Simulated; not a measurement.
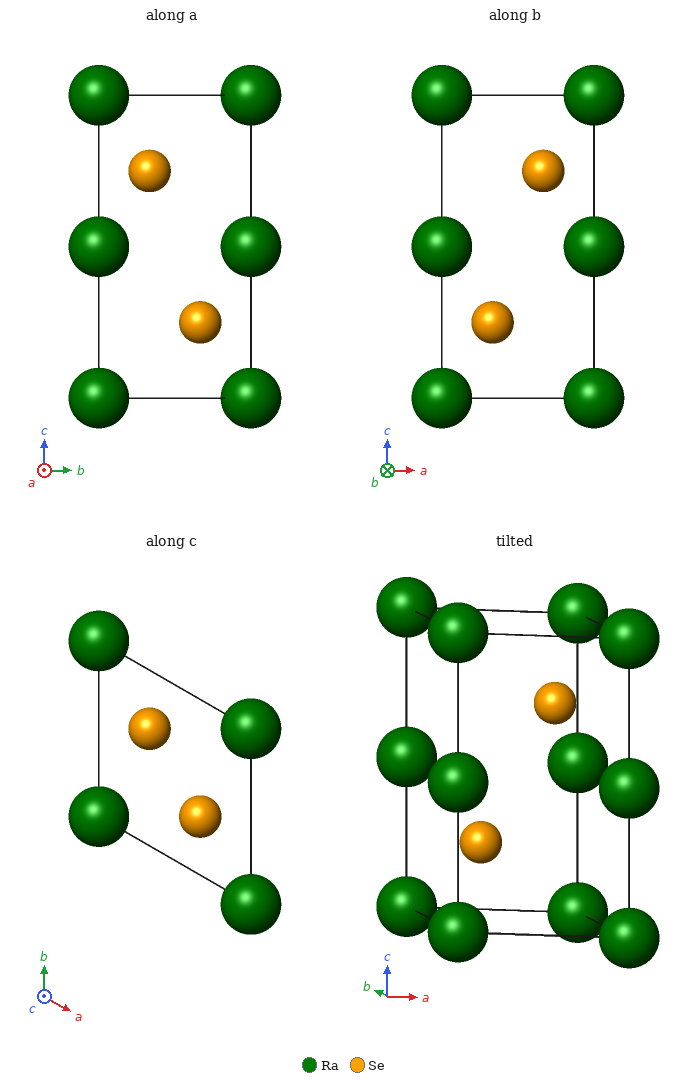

Spheres-only representation of a periodic structure, projected along the a axis, along the b axis, along the c axis and slightly off an axis. The edges of the conventional unit cell are marked.

Lattice parameters: a = 4.986 Å, b = 4.986 Å, c = 8.597 Å, α = 90.00°, β = 90.00°, γ = 120.00°. Put a along x and b in the xy plane.

Give the atomic positions as a POSCAR file.

```
Ra Se
1.0
     4.986    0.000    0.000
    -2.493    4.318    0.000
     0.000    0.000    8.597
Ra Se
2 2
Direct
  0.0000 0.0000 0.0000
  0.0000 0.0000 0.5000
  0.3333 0.6667 0.2500
  0.6667 0.3333 0.7500
```

Starting structure: a structure type filled with these elements by a generator (whether the compound takes this form wasn't checked). It was relaxed at fixed volume with the program, DFT PBEsol, scalar-relativistic, plane waves, PAW.

At this level of theory the cell isn't at rest (stretched, at -4 GPa), so its distances can differ from those at equilibrium, the more so the softer the solid.

Run time: the PBEsol fixed-volume relaxation behind this (4 atoms in its input) took 6.9 s of wall time on 4 threads of Arm Neoverse V1. Command: `dft run input.yaml --threads 4 --pin off --max-ram 8192MiB --backend cpu --events-out ev --progress --plain --runs-dir out`. The host was shared, and the program was a development build.
